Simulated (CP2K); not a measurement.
# Triflate: bond lengths and angles

Triflate (CSO₃F₃, charge −1), its geometry optimised with PBE in CP2K.

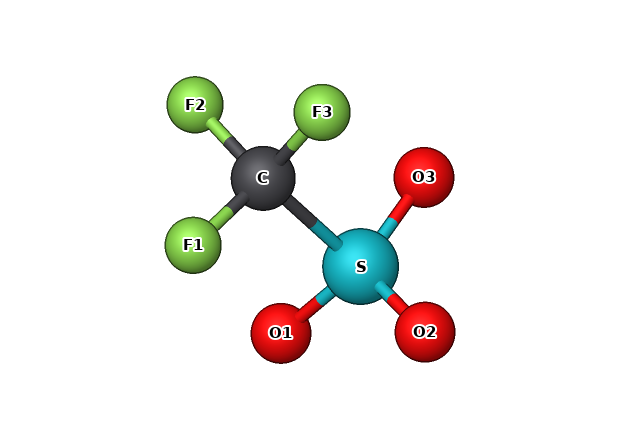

The atoms don't lie in one plane. Among the bonds the shortest is a C–F bond with 1.371 Å, the longest an S–C bond with 1.889 Å. The four neighbours of S form a tetrahedron. The four neighbours of C form a tetrahedron.

| bond | length (Å) |
| --- | --- |
| O1–S | 1.467 |
| S–O2 | 1.468 |
| S–O3 | 1.467 |
| S–C | 1.889 |
| C–F1 | 1.371 |
| C–F2 | 1.383 |
| C–F3 | 1.371 |

```
  angle  degrees
O1–S–O2    115.0
O1–S–O3    116.2
 O1–S–C    103.0
O2–S–O3    116.0
 O2–S–C    102.3
 O3–S–C    101.1
 S–C–F1    111.6
 S–C–F2    113.3
 S–C–F3    112.3
F1–C–F2    107.5
F1–C–F3    105.5
F2–C–F3    106.2
```

Cost of the run (CP2K, relaxation, PBE, CF3O3S, 8 atoms, charge -1, basis TZV2P-MOLOPT): 3.3 min of wall time on 2 threads of Arm Neoverse V1, shared host.
